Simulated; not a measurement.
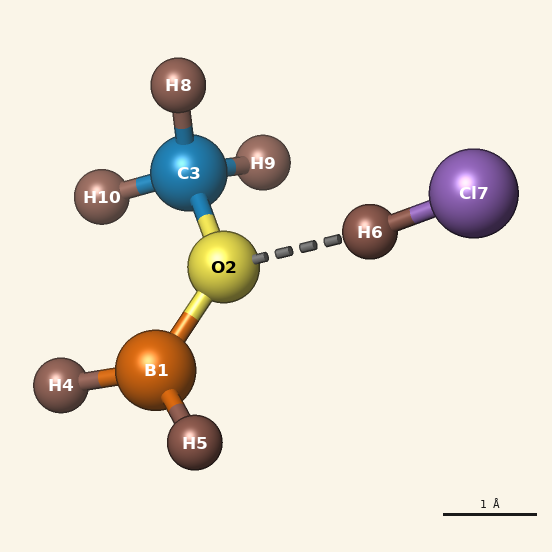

Broken lines mark hydrogen bonds. The geometry was computed by an optimisation with PBE0-D4/def2-TZVP.

Give donor, acceptor, H···A distance and D–H···A angle of each hydrogen bond.

```csv
D–H···A,D–H (Å),H···A (Å),angle (°),kind
Cl7–H6···O2,1.30,1.84,173,intermolecular
```

Cost: the PBE0-D4/def2-TZVP run behind this (10 atoms in its input) took 3.6 min of wall time on 4 threads of Intel Xeon at 2.5 GHz. The host was shared, and the program was a development build.
